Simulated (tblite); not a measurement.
**Geometry relaxation, with input and output: C3H2N (charge +1)**

C3H2N, charge +1, SMILES C#C[N+]#C, computed with GFN2-xTB geometry optimisation, gas phase (tblite 0.8.0).

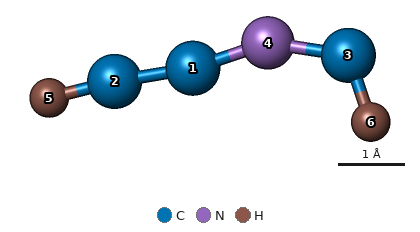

*The starting structure (ball-and-stick view, seen at a tilt; atoms are numbered from 1 in the order of the input).*

Bond lengths as drawn: C–C 1.25 Å, C–H 1.05 to 1.08 Å and C–N 1.24 to 1.29 Å.

The input
```
{"job": {"kind": "relax", "xc": "GFN2-xTB", "basis": "xTB"}, "charge": 1, "multiplicity": 1}
C     -1.127600    -0.328000    -0.130800
C     -2.307300    -0.737200    -0.233100
C      1.250100     0.286000     0.088300
N     -0.032400     0.248800    -0.086100
H     -3.272200    -1.154000    -0.263600
H      1.766700    -0.638100     0.276900
```

The first line tells a small driver script what to run in tblite; the rest is the geometry in Å.

Launched with:
```bash
OMP_NUM_THREADS=1 python <driver script> task.json out
```

The program's output
```
step      E/eV     max force
  0    -263.58738    9.512
  1    -262.60930   26.715
  2    -264.32188    5.760
  3    -264.51702    4.110
  4    -264.75664    5.531
  5    -264.93071    2.312
  6    -265.26934    1.480
  7    -265.36982    1.187
  8    -265.41119    0.742
  9    -265.44772    0.768
 10    -265.47651    0.739
 11    -265.51962    0.885
 12    -265.54085    0.912
 13    -265.56181    0.694
 14    -265.58115    0.665
 15    -265.60581    0.966
 16    -265.65032    2.681
 17    -265.68159    1.392
 18    -265.70476    0.381
 19    -265.70853    0.638
 20    -265.71272    0.336
 21    -265.71702    0.252
 22    -265.71939    0.264
 23    -265.72089    0.158
 24    -265.72172    0.139
 25    -265.72211    0.095
 26    -265.72227    0.070
 27    -265.72235    0.051
 28    -265.72239    0.026
 29    -265.72240    0.008
```

Trajectory as extended XYZ (Å, eV, eV/Å), 16 of the 30 frames kept, from step=0 to step=29
```
6
Properties=species:S:1:pos:R:3:forces:R:3 step=0 energy=-263.58738
C    -1.1276   -0.3280   -0.1308   -4.2230  -0.2220  -0.5480
C    -2.3073   -0.7372   -0.2331    2.7850   1.1320   0.2680
C     1.2501    0.2860    0.0883   -8.8940  -1.1670  -1.0900
N    -0.0324    0.2488   -0.0861    9.4120  -0.2790   1.3490
H    -3.2722   -1.1540   -0.2636   -0.2640  -0.3070  -0.0150
H     1.7667   -0.6381    0.2769    1.1850   0.8420   0.0360
6
Properties=species:S:1:pos:R:3:forces:R:3 step=2 energy=-264.32188
C    -1.1572   -0.3118   -0.1376   -0.0940   1.3750  -0.2470
C    -2.2934   -0.7305   -0.2310   -0.2050   0.0460   0.0410
C     1.2096    0.2583    0.0861   -5.6170  -1.1020  -0.6450
N     0.0011    0.2348   -0.0790    4.1990  -1.0440   0.7720
H    -3.2714   -1.1571   -0.2637    0.2580  -0.0500  -0.0050
H     1.7887   -0.6161    0.2767    1.4590   0.7750   0.0850
6
Properties=species:S:1:pos:R:3:forces:R:3 step=4 energy=-264.75664
C    -1.1853   -0.2447   -0.1529    0.2050   1.1200  -0.1500
C    -2.2823   -0.7180   -0.2275   -1.7120  -0.5680  -0.0770
C     1.1240    0.1868    0.0829    5.3160  -1.2560   0.8710
N     0.0179    0.1755   -0.0661   -5.4550  -0.5690  -0.6410
H    -3.2622   -1.1618   -0.2642    0.5080   0.1820  -0.0060
H     1.8652   -0.5601    0.2792    1.1370   1.0910   0.0020
6
Properties=species:S:1:pos:R:3:forces:R:3 step=6 energy=-265.26934
C    -1.2632   -0.1457   -0.1798   -0.2040   0.0320  -0.0200
C    -2.3216   -0.7190   -0.2256    0.5610   0.5380  -0.0050
C     1.1161    0.0643    0.0957   -0.4170  -0.6290   0.0280
N    -0.0262    0.1032   -0.0587    0.8030  -0.0460   0.1010
H    -3.2432   -1.1631   -0.2657   -1.3790  -0.5270  -0.0980
H     2.0155   -0.4622    0.2855    0.6370   0.6320  -0.0060
6
Properties=species:S:1:pos:R:3:forces:R:3 step=8 energy=-265.41119
C    -1.2979   -0.0850   -0.1941    0.3510  -0.4980   0.1410
C    -2.3345   -0.7046   -0.2252   -0.2490   0.1680  -0.0620
C     1.1069   -0.0337    0.1063   -0.3130  -0.3710   0.0170
N    -0.0326    0.0561   -0.0516    0.7330   0.0940   0.0630
H    -3.2729   -1.1780   -0.2699   -0.3890   0.0780  -0.0640
H     2.1083   -0.3772    0.2859   -0.1320   0.5310  -0.0960
6
Properties=species:S:1:pos:R:3:forces:R:3 step=10 energy=-265.47651
C    -1.2867   -0.1070   -0.1879   -0.0050  -0.7290   0.1240
C    -2.3535   -0.6841   -0.2297   -0.2780   0.0410  -0.0530
C     1.1103   -0.0971    0.1155    0.1150  -0.0030   0.0170
N    -0.0151    0.0461   -0.0490   -0.5330  -0.0250  -0.0690
H    -3.3108   -1.1748   -0.2763    0.3730   0.5060  -0.0280
H     2.1331   -0.3054    0.2789    0.3270   0.2120   0.0080
6
Properties=species:S:1:pos:R:3:forces:R:3 step=12 energy=-265.54085
C    -1.2635   -0.2027   -0.1675   -0.3180  -0.3010  -0.0040
C    -2.3880   -0.6534   -0.2392    0.2160  -0.0110   0.0220
C     1.1142   -0.1603    0.1251    0.3420   0.3150  -0.0020
N    -0.0021    0.0398   -0.0482   -0.7660  -0.4950  -0.0080
H    -3.3432   -1.1356   -0.2870    0.2350   0.4200  -0.0290
H     2.1600   -0.2101    0.2682    0.2910   0.0720   0.0210
6
Properties=species:S:1:pos:R:3:forces:R:3 step=14 energy=-265.58115
C    -1.2550   -0.2789   -0.1538    0.2750   0.2530  -0.0180
C    -2.3972   -0.6441   -0.2433   -0.1260  -0.1250   0.0050
C     1.1172   -0.1498    0.1241   -0.0230   0.3470  -0.0540
N    -0.0114    0.0065   -0.0440    0.2790  -0.5870   0.1390
H    -3.3452   -1.0845   -0.2945   -0.5410   0.0080  -0.0680
H     2.1690   -0.1717    0.2630    0.1360   0.1040  -0.0030
6
Properties=species:S:1:pos:R:3:forces:R:3 step=15 energy=-265.60581
C    -1.2469   -0.3259   -0.1453   -0.3040   0.1810  -0.0800
C    -2.4068   -0.6379   -0.2461    0.3350  -0.0010   0.0470
C     1.1235   -0.1432    0.1239   -0.0190   0.3160  -0.0480
N    -0.0128   -0.0311   -0.0380    0.7990  -0.5090   0.1900
H    -3.3611   -1.0494   -0.3017   -0.7480  -0.0880  -0.0800
H     2.1815   -0.1350    0.2586   -0.0630   0.1020  -0.0280
6
Properties=species:S:1:pos:R:3:forces:R:3 step=17 energy=-265.68159
C    -1.2428   -0.4214   -0.1304    0.0870   0.2030  -0.0280
C    -2.4233   -0.6327   -0.2502   -0.0610  -0.2040   0.0340
C     1.1494   -0.1121    0.1226   -0.6910   0.0400  -0.0890
N     0.0004   -0.1617   -0.0144    1.3690  -0.1600   0.1980
H    -3.4206   -0.9569   -0.3229   -0.3450   0.0630  -0.0580
H     2.2142   -0.0376    0.2468   -0.3590   0.0580  -0.0570
6
Properties=species:S:1:pos:R:3:forces:R:3 step=19 energy=-265.70853
C    -1.2403   -0.4463   -0.1272    0.6060   0.1240   0.0580
C    -2.4236   -0.6451   -0.2482   -0.4880  -0.2700  -0.0090
C     1.1603   -0.0868    0.1208   -0.6140  -0.1670  -0.0510
N     0.0237   -0.2393    0.0013    0.1910   0.0290   0.0140
H    -3.4557   -0.9089   -0.3348    0.2870   0.2020  -0.0020
H     2.2129    0.0039    0.2396    0.0190   0.0820  -0.0100
6
Properties=species:S:1:pos:R:3:forces:R:3 step=21 energy=-265.71702
C    -1.2343   -0.4588   -0.1247   -0.1790  -0.0220  -0.0190
C    -2.4226   -0.6522   -0.2464    0.1540  -0.0980   0.0420
C     1.1535   -0.0919    0.1208    0.2460  -0.0380   0.0370
N     0.0234   -0.2586    0.0041   -0.0480   0.0250  -0.0140
H    -3.4533   -0.8854   -0.3384    0.0310   0.1020  -0.0170
H     2.2107    0.0246    0.2361   -0.2030   0.0310  -0.0300
6
Properties=species:S:1:pos:R:3:forces:R:3 step=23 energy=-265.72089
C    -1.2304   -0.4824   -0.1207   -0.1220  -0.0350  -0.0080
C    -2.4193   -0.6663   -0.2432    0.1240  -0.0240   0.0230
C     1.1530   -0.0897    0.1207    0.1440  -0.0600   0.0260
N     0.0283   -0.2918    0.0096   -0.0480   0.0670  -0.0190
H    -3.4577   -0.8459   -0.3455   -0.0260   0.0270  -0.0100
H     2.2035    0.0537    0.2305   -0.0720   0.0250  -0.0110
6
Properties=species:S:1:pos:R:3:forces:R:3 step=25 energy=-265.72211
C    -1.2295   -0.4937   -0.1185    0.0470   0.0260   0.0020
C    -2.4178   -0.6716   -0.2417   -0.0240  -0.0170   0.0010
C     1.1544   -0.0984    0.1221    0.0930  -0.0160   0.0130
N     0.0287   -0.2930    0.0095   -0.0840   0.0030  -0.0110
H    -3.4589   -0.8326   -0.3481   -0.0170  -0.0040  -0.0020
H     2.2005    0.0668    0.2283   -0.0150   0.0080  -0.0020
6
Properties=species:S:1:pos:R:3:forces:R:3 step=27 energy=-265.72235
C    -1.2302   -0.4885   -0.1194    0.0450   0.0250   0.0010
C    -2.4178   -0.6714   -0.2416   -0.0470  -0.0200  -0.0020
C     1.1557   -0.1036    0.1228    0.0190   0.0010   0.0020
N     0.0274   -0.2850    0.0081   -0.0150  -0.0100   0.0000
H    -3.4587   -0.8383   -0.3473    0.0030   0.0020   0.0000
H     2.2010    0.0643    0.2289   -0.0050   0.0000  -0.0010
6
Properties=species:S:1:pos:R:3:forces:R:3 step=29 energy=-265.72240
C    -1.2305   -0.4845   -0.1201    0.0010   0.0000   0.0000
C    -2.4179   -0.6725   -0.2413   -0.0060  -0.0060   0.0000
C     1.1560   -0.1046    0.1229   -0.0020   0.0020  -0.0010
N     0.0274   -0.2842    0.0080    0.0020   0.0020   0.0000
H    -3.4586   -0.8399   -0.3471    0.0020   0.0030   0.0000
H     2.2011    0.0632    0.2291    0.0030  -0.0020   0.0010
```

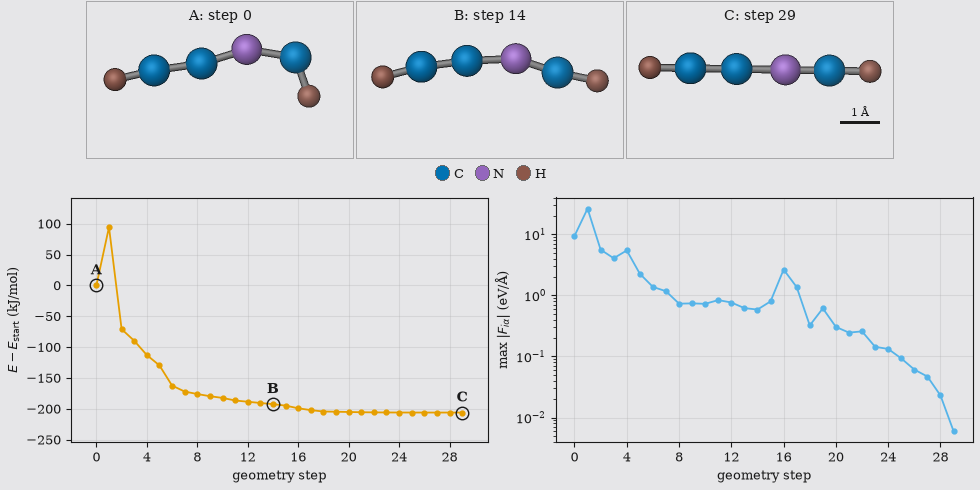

*Frames of the relaxation (ball-and-stick view, seen on its broad side) above the curves, on which the letters mark them (steps are counted from 0).*

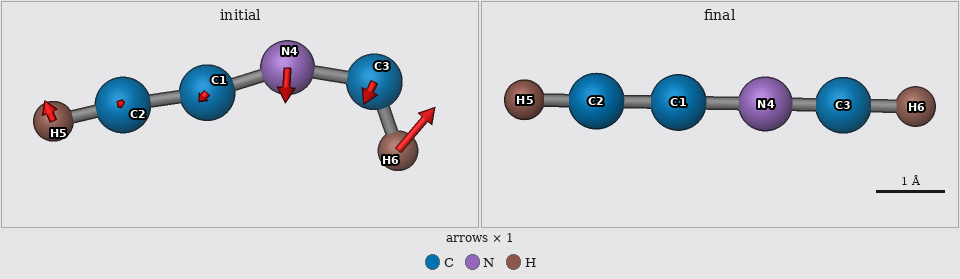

*Before (left) and after (right) the relaxation, at one scale (ball-and-stick view, seen on its broad side). The red arrows give the displacements, at true length.*

The atom that moves furthest after the best rigid fit is H6 (0.85 Å). Largest moves by element: H 0.85 Å, N 0.54 Å, C 0.38 Å. Among the contacts that change: C3–N4 1.295 → 1.149 Å, C1–C2 1.253 → 1.208 Å, C1–N4 1.239 → 1.280 Å, C3–H6 1.075 → 1.064 Å. Among the angles that change: N4–C3–H6 118.3° → 179.9°, C1–N4–C3 153.4° → 180.0°, C2–C1–N4 171.0° → 179.9°. The energy falls by 206.0 kJ/mol in 29 geometry steps. The largest force component goes from 9.4 to 0.006 eV/Å. (Atoms are counted from 1 in the order of the input.)

Key numbers

```csv
quantity,value
outcome,converged
total energy,−265.7224 eV
hardware,"1 CPU thread, shared host"
peak memory,0.62 GiB
```

The GFN2-xTB geometry optimisation behind this (6 atoms in its input) took 0.12 s of wall time on one thread of Arm Neoverse N1. The machine was shared with other jobs, which can slow a run.
